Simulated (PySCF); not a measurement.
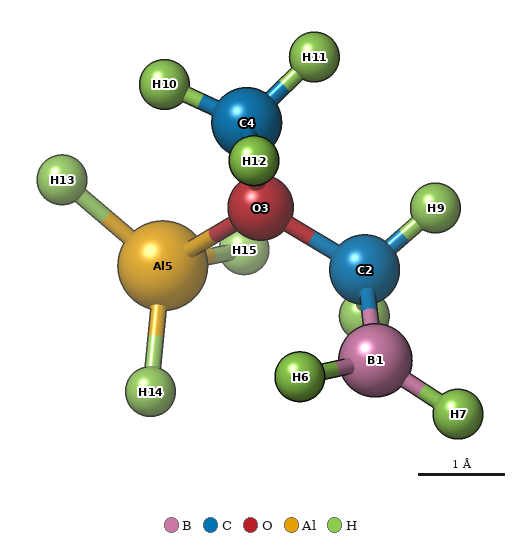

*The starting structure (ball-and-stick view, seen at a tilt; atoms are numbered from 1 in the order of the input). Sticks mark near contacts.*

Geometry relaxation of C$_{2}$H$_{10}$AlBO (part 1 of 2)

- system: C$_{2}$H$_{10}$AlBO, SMILES BC[O+](C)[AlH3-]
- method: PBE0-D3(BJ)/def2-SVP geometry optimisation, gas phase (PySCF 2.14.0)

The run did not end well. It belongs to a series of runs on one base structure; here: H on C replaced by BH2.

What the program printed
```
step   0  E = -424.12728920  max force = 0.034210
step   1  E = -424.13524154  max force = 0.005829
step   2  E = -424.13545223  max force = 0.003935
step   3  E = -424.13555821  max force = 0.001664
step   4  E = -424.13562318  max force = 0.001232
step   5  E = -424.13569080  max force = 0.001807
step   6  E = -424.13577688  max force = 0.002913
step   7  E = -424.13588533  max force = 0.003707
step   8  E = -424.13607246  max force = 0.003536
step   9  E = -424.13645370  max force = 0.002149
step  10  E = -424.14004199  max force = 0.013281
step  11  E = -424.14926238  max force = 0.026162
step  12  E = -423.94656390  max force = 0.542685
step  13  E = -424.15369265  max force = 0.035431
step  14  E = -424.16432042  max force = 0.018706
step  15  E = -424.16131328  max force = 0.021266
step  16  E = -424.17130634  max force = 0.012704
step  17  E = -424.17585101  max force = 0.007820
step  18  E = -424.17571046  max force = 0.012165
step  19  E = -424.17734322  max force = 0.003277
step  20  E = -424.17806890  max force = 0.002003
step  21  E = -424.17850387  max force = 0.002971
step  22  E = -424.17870344  max force = 0.002920
step  23  E = -424.17882017  max force = 0.006455
step  24  E = -424.17910550  max force = 0.002456
step  25  E = -424.17921703  max force = 0.002264
step  26  E = -424.17931005  max force = 0.003817
step  27  E = -424.17940056  max force = 0.001033
step  28  E = -424.17948369  max force = 0.001005
step  29  E = -424.17954508  max force = 0.003807
step  30  E = -424.17964450  max force = 0.002483
step  31  E = -424.17987595  max force = 0.006399
step  32  E = -424.18050558  max force = 0.007694
step  33  E = -424.18039531  max force = 0.016067
step  34  E = -424.18191824  max force = 0.008164
step  35  E = -424.18203716  max force = 0.004272
step  36  E = -424.18264555  max force = 0.002207
step  37  E = -424.18309036  max force = 0.002876
step  38  E = -424.18331248  max force = 0.002891
step  39  E = -424.18346634  max force = 0.002632
step  40  E = -424.18357386  max force = 0.002060
step  41  E = -424.18370381  max force = 0.002072
step  42  E = -424.18378758  max force = 0.001458
step  43  E = -424.18381257  max force = 0.000776
step  44  E = -424.18382282  max force = 0.000979
step  45  E = -424.18383564  max force = 0.001098
optimisation not converged
```

Trajectory as extended XYZ (Å, eV, eV/Å), 15 of the 46 frames kept, from step=0 to step=45
```
15
Properties=species:S:1:pos:R:3:forces:R:3 step=0 energy=-11541.09139
B    -1.7694   -0.4415   -0.9073    0.0841   1.0046   0.3906
C    -0.4415   -0.9293   -0.3174    0.3943  -0.3944  -0.0148
O     0.3575    0.0437    0.3415   -0.2761  -0.2527   0.4769
C    -0.0505    0.4231    1.6210   -1.7591  -0.4016   0.2922
Al    1.7299    0.6603   -0.7775    0.6654   0.5161  -0.1622
H    -2.1157    0.7037   -0.8028   -0.0074   0.1303   0.0197
H    -2.4566   -1.1901   -1.4644   -0.6718  -0.8924  -0.6258
H     0.1986   -1.2318   -1.1769   -0.2614  -0.3473   0.0797
H    -0.5206   -1.8089    0.3432   -0.0475  -0.2030  -0.1097
H     0.5959    1.1863    1.9965    0.7729   0.6707   0.2281
H    -0.0785   -0.4394    2.3145    0.2540   0.0126  -0.1692
H    -1.0931    0.8235    1.5764    0.4414  -0.0482  -0.0082
H     2.3494    1.6785    0.2534    0.3335   0.3065   0.1626
H     0.8435    1.2362   -1.9522   -0.1307   0.1212  -0.3993
H     2.4359   -0.7318   -1.0551    0.2085  -0.2225  -0.1607
15
Properties=species:S:1:pos:R:3:forces:R:3 step=3 energy=-11541.31640
B    -1.8491   -0.4646   -0.8896   -0.0269  -0.0031  -0.0318
C    -0.5017   -0.9848   -0.3053   -0.0413   0.0154   0.0032
O     0.3375   -0.0104    0.3253    0.0829  -0.0856  -0.0497
C    -0.0699    0.4223    1.6083   -0.0070  -0.0069   0.0097
Al    1.8222    0.7413   -0.7618    0.0001   0.0039  -0.0302
H    -2.1724    0.6959   -0.8153   -0.0013  -0.0368   0.0123
H    -2.5644   -1.2674   -1.4420    0.0252   0.0311   0.0181
H     0.0810   -1.3936   -1.1553    0.0134   0.0174   0.0339
H    -0.6311   -1.8496    0.3735   -0.0227   0.0057   0.0147
H     0.6451    1.1883    1.9292    0.0042   0.0282   0.0072
H    -0.0461   -0.4236    2.3163   -0.0344   0.0194  -0.0271
H    -1.0836    0.8538    1.5658    0.0177  -0.0197   0.0053
H     2.4280    1.7500    0.3270    0.0017   0.0078  -0.0004
H     0.9769    1.3452   -1.9917    0.0060   0.0004   0.0228
H     2.6126   -0.6211   -1.0915   -0.0176   0.0227   0.0120
15
Properties=species:S:1:pos:R:3:forces:R:3 step=6 energy=-11541.32235
B    -1.8231   -0.4547   -0.8966    0.0440   0.0123   0.0182
C    -0.5055   -1.0140   -0.2798   -0.0043  -0.0893  -0.0800
O     0.3760   -0.0719    0.3353    0.0264   0.0523   0.1498
C    -0.0558    0.4290    1.5886   -0.0044   0.0256  -0.0460
Al    1.8139    0.7450   -0.7744   -0.0257   0.0243   0.0211
H    -2.1358    0.7048   -0.8069   -0.0092   0.0264  -0.0001
H    -2.5395   -1.2413   -1.4630   -0.0292  -0.0158  -0.0277
H     0.0795   -1.4967   -1.0853   -0.0045  -0.0117  -0.0131
H    -0.7174   -1.8372    0.4319    0.0149   0.0209   0.0086
H     0.6632    1.1978    1.8963   -0.0023  -0.0250   0.0034
H    -0.0780   -0.3872    2.3278    0.0140  -0.0156   0.0217
H    -1.0592    0.8740    1.4981   -0.0089   0.0276  -0.0050
H     2.4106    1.7517    0.3233    0.0010  -0.0048  -0.0096
H     0.9176    1.3614   -1.9576   -0.0150  -0.0010  -0.0226
H     2.6385   -0.5792   -1.1445    0.0034  -0.0264  -0.0187
15
Properties=species:S:1:pos:R:3:forces:R:3 step=10 energy=-11541.43841
B    -1.3918   -0.3098   -1.0050    0.3993   0.6829  -0.5247
C    -0.3989   -1.1192   -0.0974    0.1778  -0.3032   0.0986
O     0.5719   -0.2823    0.5887   -0.5189   0.0303  -0.1487
C    -0.0277    0.4556    1.6391    0.2037   0.2799   0.3052
Al    1.4941    0.6608   -0.8932    0.3362  -0.3668   0.1362
H    -1.6867    0.8338   -0.7649   -0.4285  -0.1918   0.3298
H    -1.9967   -0.9037   -1.8694    0.0904   0.0305  -0.0042
H     0.2100   -1.8491   -0.6547   -0.0737  -0.0033  -0.0259
H    -0.9662   -1.6943    0.6590    0.0556  -0.0539   0.0245
H     0.7348    1.1403    2.0271    0.0238   0.0299   0.0638
H    -0.3445   -0.2366    2.4367    0.0058   0.0254  -0.0578
H    -0.8902    1.0400    1.2778    0.0533  -0.0846   0.0147
H     2.2172    1.8639   -0.1316   -0.0875   0.0674  -0.0603
H     0.1264    0.9532   -1.7284   -0.2194  -0.2761  -0.1376
H     2.3334   -0.5710   -1.4906   -0.0178   0.1334  -0.0135
15
Properties=species:S:1:pos:R:3:forces:R:3 step=13 energy=-11541.80986
B    -1.1870   -0.1601   -1.1158    0.2064  -0.1244  -0.2820
C    -0.3612   -1.1268   -0.1636   -1.8219  -0.9639   0.6948
O     0.4456   -0.2804    0.6842    1.7855   0.4350  -0.0335
C     0.0206    0.5231    1.7785   -0.5726  -0.4448  -0.1406
Al    1.2904    0.5246   -0.8845    0.2589  -0.1784   0.8395
H    -1.7697    0.7730   -0.6171   -0.3642  -0.0522   0.1901
H    -1.5448   -0.5763   -2.1920   -0.5429  -0.3115   0.0730
H     0.3748   -1.7269   -0.7187    0.0609  -0.1147   0.1289
H    -0.9702   -1.8447    0.4194    0.2210   0.1850   0.2390
H     0.8837    1.1205    2.0990    0.0191  -0.0735  -0.0738
H    -0.3025   -0.1320    2.6007   -0.0135   0.0052   0.0173
H    -0.8038    1.1883    1.4854   -0.0624   0.0224  -0.0047
H     1.8475    1.9256   -0.3676   -0.2159   0.0809  -0.2191
H    -0.2066    0.4000   -1.6252    1.1539   1.3786  -1.1994
H     2.2683   -0.6265   -1.3893   -0.1124   0.1562  -0.2296
15
Properties=species:S:1:pos:R:3:forces:R:3 step=16 energy=-11542.28916
B    -1.0950   -0.0674   -1.1404    0.1584  -0.5013   0.3227
C    -0.4128   -1.1040   -0.0997   -0.0479  -0.5419  -0.6533
O     0.5599   -0.3251    0.6731    0.2553   0.1890   0.0458
C    -0.0015    0.4395    1.7339    0.1301  -0.0071   0.1703
Al    1.3914    0.5096   -0.8722   -0.1158   0.1741   0.5727
H    -1.7137    0.7637   -0.4999    0.1109   0.4320  -0.4300
H    -1.6446   -0.5349   -2.1160   -0.1232  -0.0681   0.0618
H     0.2130   -1.8438   -0.6268    0.0351  -0.1437   0.1646
H    -1.0565   -1.6767    0.5863   -0.0647   0.2064   0.0598
H     0.7886    1.0964    2.1187   -0.0147  -0.0023   0.0118
H    -0.3325   -0.2463    2.5275    0.0200  -0.0198   0.0008
H    -0.8520    1.0374    1.3794    0.0084   0.0127  -0.0242
H     1.7278    2.0039   -0.4557   -0.0201   0.0010  -0.0382
H    -0.0468    0.4383   -1.7770   -0.2196   0.3379  -0.1594
H     2.4597   -0.5090   -1.4379   -0.1122  -0.0687  -0.1052
15
Properties=species:S:1:pos:R:3:forces:R:3 step=19 energy=-11542.45343
B    -1.0508   -0.0845   -1.2040    0.1565  -0.0707  -0.0782
C    -0.4281   -1.1000   -0.1066   -0.1045  -0.0672   0.0719
O     0.5748   -0.3441    0.6937    0.1031   0.1206  -0.0879
C     0.0675    0.4066    1.7936   -0.0775  -0.1685  -0.0223
Al    1.3138    0.5358   -0.8391    0.0139   0.0896   0.0835
H    -1.6491    0.8718   -0.7342    0.0792  -0.0071   0.0309
H    -1.6205   -0.6252   -2.1330   -0.0469  -0.0442   0.0676
H     0.1584   -1.9306   -0.5325   -0.0172   0.0067   0.0512
H    -1.1516   -1.5405    0.5949   -0.0598   0.0526   0.0061
H     0.8795    1.0430    2.1658    0.0105  -0.0022  -0.0176
H    -0.2443   -0.2938    2.5827   -0.0089   0.0113  -0.0022
H    -0.7849    1.0269    1.4782    0.0023   0.0155   0.0107
H     1.5795    2.0468   -0.4386   -0.0149   0.0076  -0.0022
H    -0.0536    0.4220   -1.8875   -0.0055   0.0714  -0.0670
H     2.3944   -0.4526   -1.4402   -0.0304  -0.0155  -0.0444
15
Properties=species:S:1:pos:R:3:forces:R:3 step=22 energy=-11542.49044
B    -0.9793   -0.0950   -1.2624    0.0904  -0.0087  -0.0501
C    -0.4488   -1.0892   -0.1014    0.0270   0.1057   0.1271
O     0.5856   -0.3366    0.6764   -0.1181  -0.0509  -0.0963
C     0.0915    0.3525    1.8176    0.0434  -0.0174  -0.0029
Al    1.2752    0.5842   -0.8548    0.0167   0.0146   0.0190
H    -1.4605    0.9208   -0.7788    0.0185   0.0398  -0.0297
H    -1.6800   -0.6306   -2.0979    0.0192   0.0338  -0.0211
H     0.0611   -2.0123   -0.4132    0.0178  -0.0043  -0.0190
H    -1.2496   -1.3599    0.6024    0.0091  -0.0465  -0.0097
H     0.9026    0.9834    2.2024    0.0004  -0.0031   0.0076
H    -0.1978   -0.3847    2.5807   -0.0046   0.0005   0.0022
H    -0.7712    0.9813    1.5477    0.0013  -0.0003   0.0095
H     1.4180    2.1128   -0.4611    0.0064   0.0012  -0.0185
H     0.0153    0.2942   -2.0228   -0.1502  -0.0885   0.0705
H     2.4229   -0.3393   -1.4415    0.0226   0.0242   0.0115
15
Properties=species:S:1:pos:R:3:forces:R:3 step=26 energy=-11542.50695
B    -0.9652   -0.1187   -1.3039    0.1963   0.0546  -0.0043
C    -0.4979   -1.0759   -0.0847   -0.0304  -0.0836  -0.0536
O     0.5589   -0.3281    0.6472   -0.0105   0.0073  -0.0851
C     0.1419    0.3008    1.8479    0.0087   0.0151   0.0342
Al    1.2108    0.6434   -0.8818   -0.0150   0.0143   0.0272
H    -1.2950    0.9793   -0.8665   -0.0254   0.0131  -0.0049
H    -1.7581   -0.5874   -2.0934    0.0377   0.0042  -0.0149
H    -0.0255   -2.0309   -0.3626   -0.0106   0.0058   0.0148
H    -1.3070   -1.2939    0.6278   -0.0060   0.0226  -0.0005
H     0.9890    0.8820    2.2342    0.0018  -0.0008  -0.0069
H    -0.1370   -0.4714    2.5801    0.0069  -0.0001  -0.0047
H    -0.7124    0.9717    1.6630   -0.0015  -0.0023  -0.0109
H     1.2433    2.1869   -0.5250   -0.0039   0.0072  -0.0047
H     0.0602    0.0855   -2.0942   -0.1591  -0.0586   0.1173
H     2.4791   -0.1618   -1.3948    0.0109   0.0011  -0.0030
```

Run time: the PBE0-D3(BJ)/def2-SVP geometry optimisation behind this (15 atoms in its input) lasted 3.4 min of wall time on one thread of Arm Neoverse V2, with a peak memory of 0.51 GiB. The host was shared, so the time is rough.
